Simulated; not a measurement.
# How the atoms of GaSb vibrate

GaSb, hexagonal, space group P6₃/mmc (No. 194), with a = 4.716 Å and c = 5.766 Å. The arrows show how the atoms move in two of the vibrations at the zone centre; half a period later all arrows turn round. Modes computed with PBEsol by linear response (a plane-wave cutoff of 420 eV and 12 × 12 × 6 k-points), at the computed lattice constants.

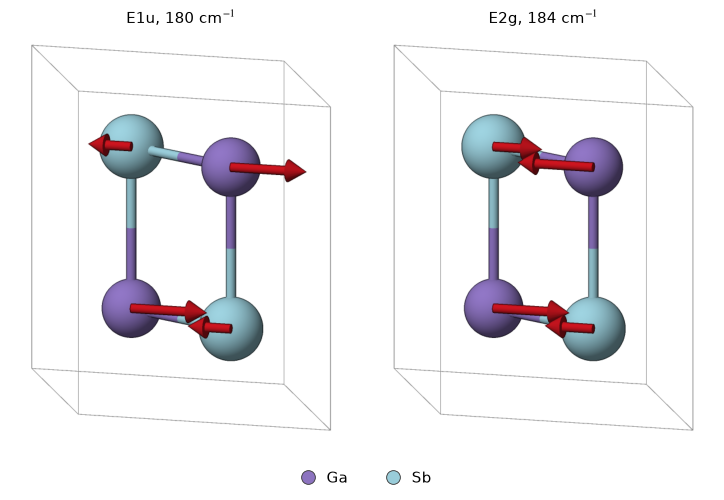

The E1u mode at 180 cm⁻¹ is twofold, so the motion can also point elsewhere; in it Ga has 64 % of the kinetic energy. The E2g mode at 184 cm⁻¹ is twofold, so the motion can also point elsewhere; in it Ga has 58 % of the kinetic energy.

Away from the zone centre this structure has imaginary frequencies with PBEsol, so it isn't stable at this level.

The structure was drawn up for calculations; no measured crystal of this kind stands behind it.

The run (DFPT phonons, PBEsol, GaSb, 4 atoms, k-mesh 12×12×6, cutoff 420 eV) took 100 s on 4 threads of Arm Neoverse V2, shared host.
